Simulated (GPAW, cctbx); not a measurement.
# SrHfO₃: does the functional change the density? PBE, LDA and revPBE

SrHfO₃, cubic, space group Pm3̄m (No. 221), with a = 4.157 Å. The same cell was run with PBE, LDA and revPBE in GPAW, and the bars show how far three structure factors of the conventional cell lie from those by PBE. The geometry is the one relaxed with PBE. Core electrons are frozen as in free atoms.

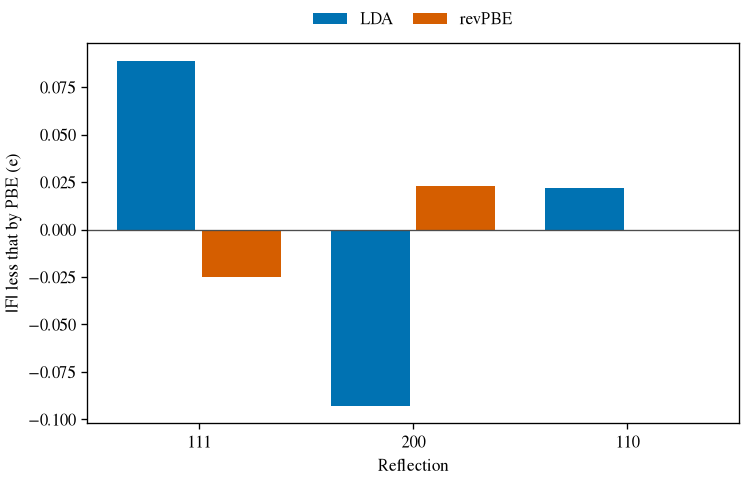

| functional | F(111) (e) | F(200) (e) | F(110) (e) |
| --- | --- | --- | --- |
| PBE | 13.245 | 101.722 | 87.655 |
| LDA | 13.334 | 101.629 | 87.677 |
| revPBE | 13.220 | 101.745 | 87.654 |

The largest difference is −0.093 e, by LDA on 200. For comparison, bonding itself changes |F| of 200 by 0.699 e with PBE, so the choice of functional is a small correction to it. The run says nothing on whether this crystal structure is the stable one.

Unless a measurement is named, the values are calculated.

Wall times of the underlying runs (SrHfO3), on shared hosts:

| program | run | level | atoms | k-mesh | cutoff | hardware | runs | wall time |
| --- | --- | --- | --- | --- | --- | --- | --- | --- |
| GPAW | SCF and density | PBE | 5 | 5×5×5 | 550 eV | 4 MPI ranks of Arm Neoverse V1 | 1 | 9.8 s |
| cctbx | structure factors | – | – | – | – | 1 thread of Arm Neoverse V1 | 3 | 0.38 to 0.41 s each |
| GPAW | SCF and density | LDA | 5 | 5×5×5 | 550 eV | 4 MPI ranks of Arm Neoverse V1 | 1 | 9.3 s |
| GPAW | SCF and density | revPBE | 5 | 5×5×5 | 550 eV | 4 MPI ranks of Arm Neoverse V1 | 1 | 10 s |

Each time is that of one step. Some steps read the files of earlier runs, which need not all be listed here.
